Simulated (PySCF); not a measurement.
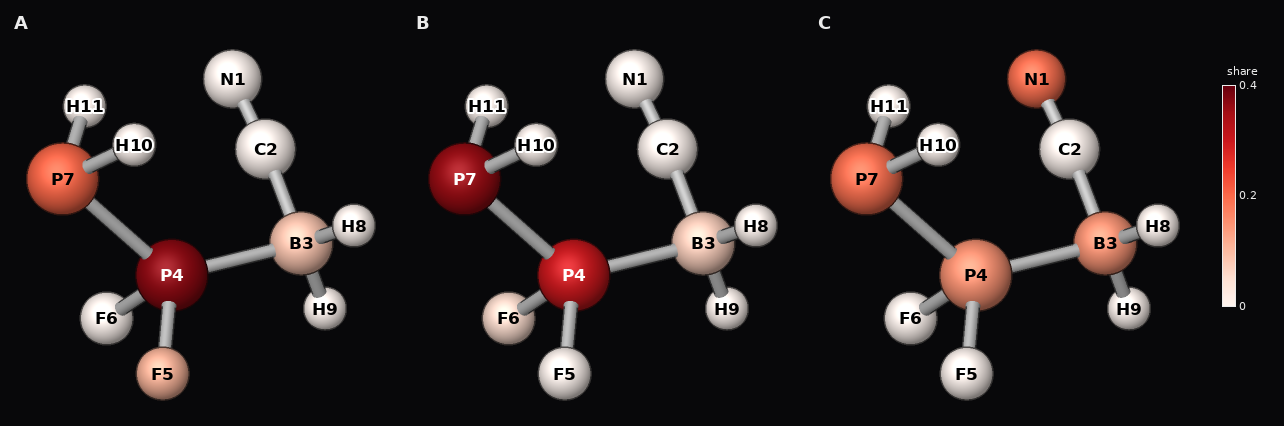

Each panel colours the atoms by their Löwdin share in one orbital (up to four of the largest shares; other atoms are shown as zero). Computed geometry: GFN2-xTB optimisation. No frequency run is at hand to confirm it as a minimum. Level of theory: ωB97X-D/def2-SVPD (PySCF 2.14.0).

Question: The panels show the HOMO, LUMO, LUMO+1, in some order. Which is which?

Answer: A: LUMO, −0.28 eV; P4 0.37, P7 0.20, F5 0.10, B3 0.08
B: LUMO+1, −0.01 eV; P7 0.36, P4 0.30, B3 0.07, F6 0.05
C: HOMO, −10.88 eV; N1 0.19, P7 0.19, P4 0.15, B3 0.14

The geometry is semi-empirical. Around B, P such bond lengths and angles can be off by a tenth of an ångström or more and by several degrees, and values that hang on the shape move with them.

Time and hardware: the TDDFT wB97X-D/def2-SVPD run behind this (11 atoms in its input) took 24 s (wall time) on one thread of Intel Xeon 6975P-C, with a peak memory of 0.78 GiB. The host was shared, so the time is rough.
